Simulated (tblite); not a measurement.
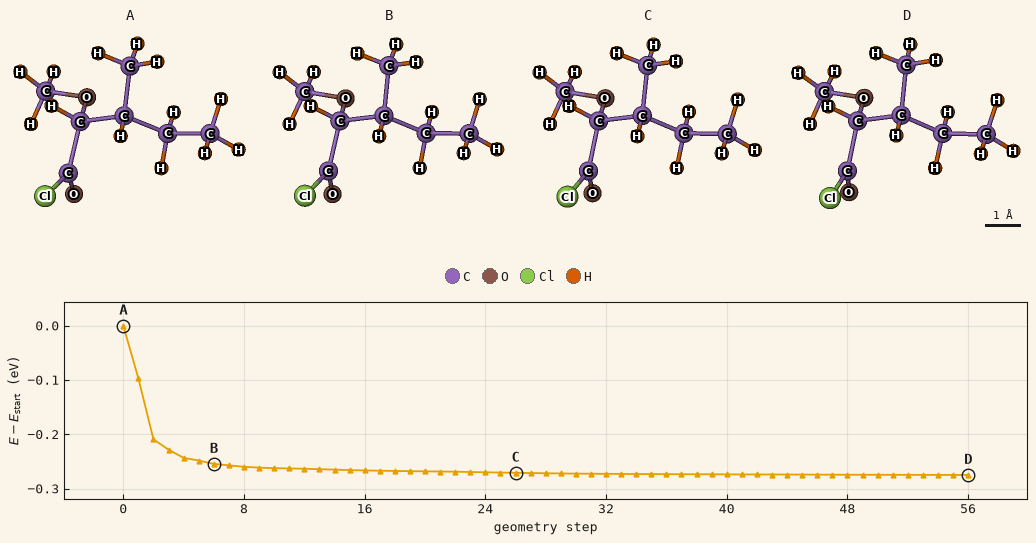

Frames of a relaxation of C7H13ClO2, marked on the history of the run. The picture is a ball-and-stick view, seen at a tilt.

The calculation used GFN2-xTB geometry optimisation, gas phase in tblite 0.8.0. 

**What happens along the run?**

The energy falls by 0.275 eV in 56 geometry steps. The Cl atom moves most after the best rigid fit: 0.24 Å. Largest moves by element: Cl 0.24 Å, H 0.13 Å, C 0.10 Å, O 0.08 Å. Among the contacts that change: C–C 1.560 → 1.510 Å, C–O 1.229 → 1.182 Å, C–O 1.433 → 1.401 Å, C–Cl 1.746 → 1.777 Å. Among the angles between lasting bonds that change: C–C–O 122.7° → 129.1°, O–C–Cl 125.3° → 119.7°, O–C–C 114.9° → 111.3°. From step 0 to 6: a C atom moves most (0.09 Å), energy −0.255 eV. From step 6 to 26: the Cl atom moves most (0.11 Å), energy −0.016 eV. From step 26 to 56: the Cl atom moves most (0.11 Å), energy −0.004 eV.
